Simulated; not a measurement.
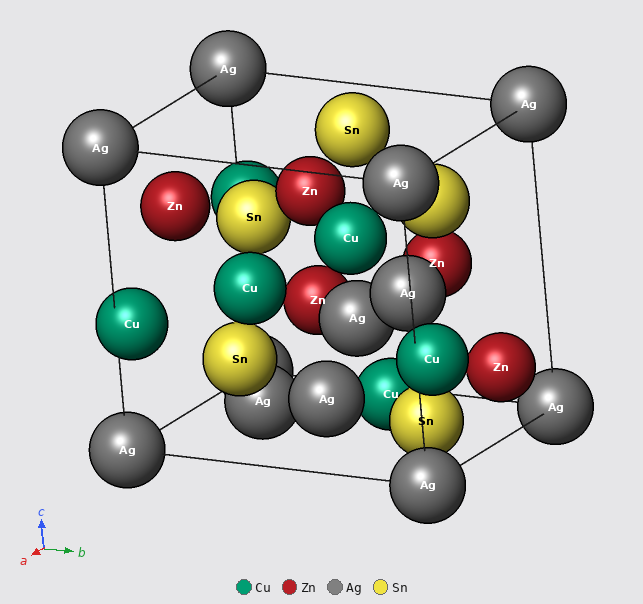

View slightly off an axis, drawn as a spheres-only model. Thin lines show the unit cell, with boundary atoms drawn in all their periodic places.

ZnCuAgSn, a = 8.37 Å, b = 6.62 Å, c = 6.87 Å, α = 90.77°, β = 75.16°, γ = 85.84°.

Calculation details: DFT PBE, scalar-relativistic, plane waves, PAW; plane waves up to 420 eV, a 4×5×5 k-point grid, Gaussian smearing of 0.1 eV, no spin polarisation.

Predict the gap.

A metal: bands cross the Fermi level.

Under what pressure is the structure?

The computed pressure is 0.1 GPa, close to zero.

The model was built from a structure type filled with these elements by a generator (whether the compound takes this form wasn't checked). Earlier steps of the study, as a rule a relaxation of our own, may have changed the cell and positions, so they can lie some per cent off the listed ones. It went into a calculation with the program.

Cost: the PBE single point behind this (20 atoms in its input) needed 93 s on 4 threads of Intel Xeon 6975P-C (Granite Rapids), with a peak memory of 3.1 GiB. The host was shared, so the time is rough. The program was a development build.
